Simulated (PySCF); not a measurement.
```xyz
15

Si   -2.0033   -0.2010    0.1527
C    -0.3360    0.6884   -0.0506
C     0.7229    0.3160    1.0075
C     1.4002   -0.5713   -0.0357
Cl    3.1678   -0.4185   -0.1688
C     0.5806    0.0944   -1.1398
H    -1.7675   -1.6393    0.2910
H    -2.8143    0.0575   -1.0369
H    -2.6579    0.3127    1.3559
H    -0.4835    1.7649   -0.1521
H     1.3474    1.1588    1.2991
H     0.3763   -0.1931    1.9052
H     1.1883   -1.6332    0.0873
H     0.1252   -0.5811   -1.8620
H     1.1494    0.8528   -1.6748
```

Geometry: GFN2-xTB.

These are results of PBE0/pcSseg-1, SCF density, gas phase, non-relativistic (PySCF), not measurements.

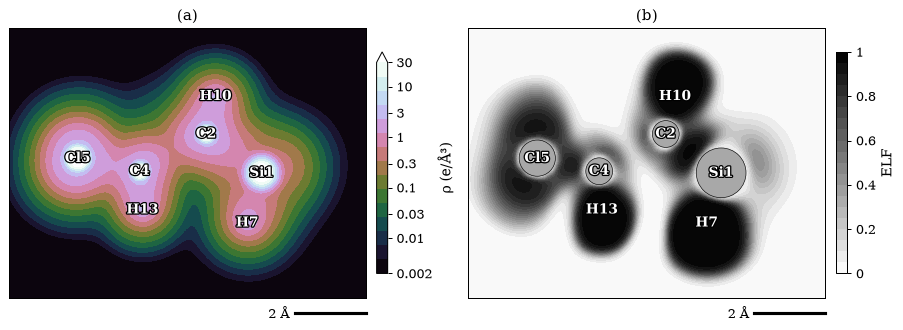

C$_{4}$H$_{9}$ClSi. (a) electron density; (b) electron localisation function on the plane of atoms C2, Si1 and H7. Grey discs cover the atomic cores in the ELF map.

> What do the fields say about this system?

- Atoms in the plane: Si, C, Cl and H.
- C–Cl (1.78 Å): ρ at the midpoint is about 1.3 e/Å³; the ELF peaks at about 0.90 between the atoms: a shared electron pair.
- C–Si (1.90 Å): the density is about 0.92 e/Å³ at the midpoint; the ELF peaks at about 0.95 between the atoms (a shared electron pair).
- C–H (1.09 Å): the density is about 2 e/Å³ at the midpoint; the ELF climbs to about 1 towards the hydrogen, as it does in any bond to H: a covalent bond by its length.
- Si–H (1.46 Å): the density is about 0.79 e/Å³ at the midpoint; the ELF climbs to about 1 towards the hydrogen.
- The ELF also peaks beside Cl5, away from the bonds: lone-pair regions.

Timing: the PBE0/pcSseg-1 NMR shielding run behind this (15 atoms in its input) needed 24 s (wall time) on one thread of Arm Neoverse V1, with a peak memory of 0.74 GiB. The host was shared with other jobs.
